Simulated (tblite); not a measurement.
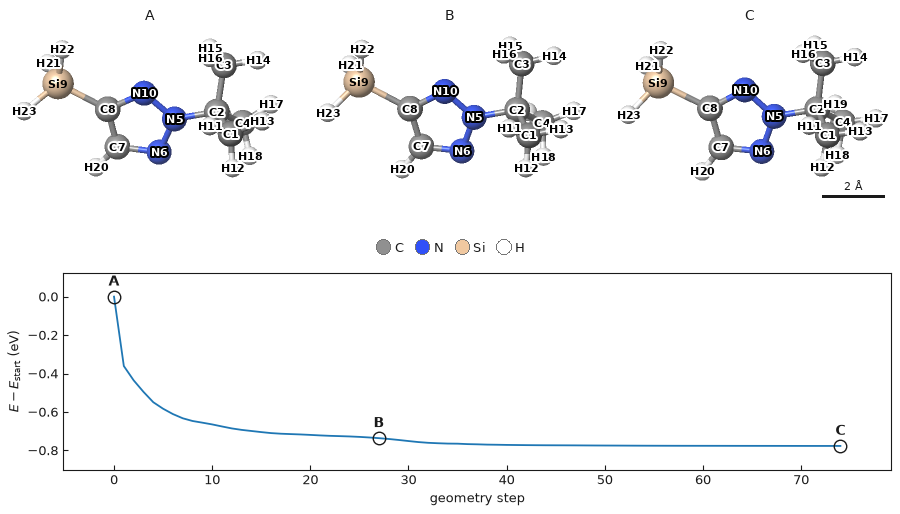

Frames of a relaxation of C$_{6}$H$_{13}$N$_{3}$Si, marked on the history of the run. A ball-and-stick model, seen at a tilt.

The calculation used GFN2-xTB geometry optimisation, gas phase (tblite). 

Question: Describe the path.

Answer: Over 74 geometry steps the energy falls by 0.777 eV. The atom that moves furthest after the best rigid fit is H19 (0.56 Å). By element the largest moves are H 0.56 Å, C 0.20 Å, N 0.16 Å, Si 0.04 Å. Near-neighbour distances that change, for instance: C1–H13 1.145 → 1.086 Å, C8–Si9 1.816 → 1.869 Å, N6–C7 1.369 → 1.322 Å, C1–C2 1.491 → 1.531 Å. Among the angles between lasting bonds that change: C1–C2–N5 114.7° → 107.6°, C8–Si9–H23 114.1° → 107.4°, C2–N5–N6 127.4° → 121.6°. Among other motions, torsion angles change about C2–C4 by about 25°. The run took 1.2 s on 1 thread of Intel(R) Xeon(R) Platinum 8488C (shared host). From step 0 to 27: H16 moves most (0.27 Å), energy −0.736 eV. From step 27 to 74: H19 moves most (0.35 Å), energy −0.040 eV.
